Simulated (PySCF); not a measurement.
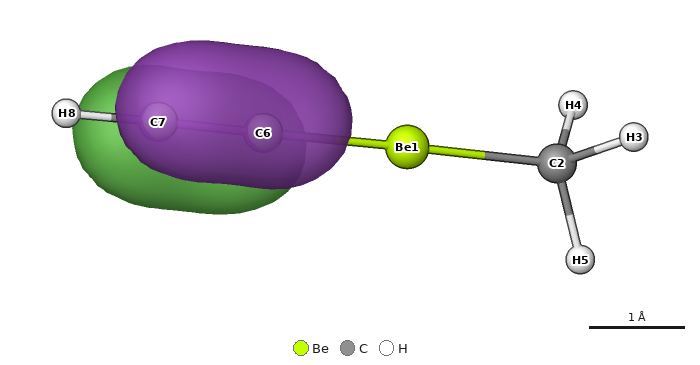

*BeMe(CCH) (C$_{3}$H$_{4}$Be). Pipek–Mezey orbitals, occupied; each surface holds about 70 % of the orbital's density. Energies are diagonal elements of the Fock matrix.*

Level of theory: BLYP/def2-TZVP (PySCF), at a geometry from GFN2-xTB. No frequency check shows the geometry to be a minimum. GFN2-xTB bond lengths at metals and heavier atoms can be off by up to 0.1 Å and shapes distorted, which carries into these values.

Cartesian coordinates (Å):

```
Be1      0.5481    0.0078   -0.0007
C2       2.2701   -0.0027   -0.0001
H3       2.7158    0.1080    0.9902
H4       2.7160    0.8021   -0.5894
H5       2.7155   -0.9130   -0.4007
C6      -1.1115   -0.0016    0.0010
C7      -2.3195    0.0009    0.0001
H8      -3.3748   -0.0086   -0.0033
```

### What does this orbital represent?

π bond C6–C7 (C6 50 %, C7 49 %; −6.9 eV).

Timing: the PySCF run behind this (8 atoms in its input) needed 13 s on one thread of Arm Neoverse V1. The host was shared, so the time is rough.
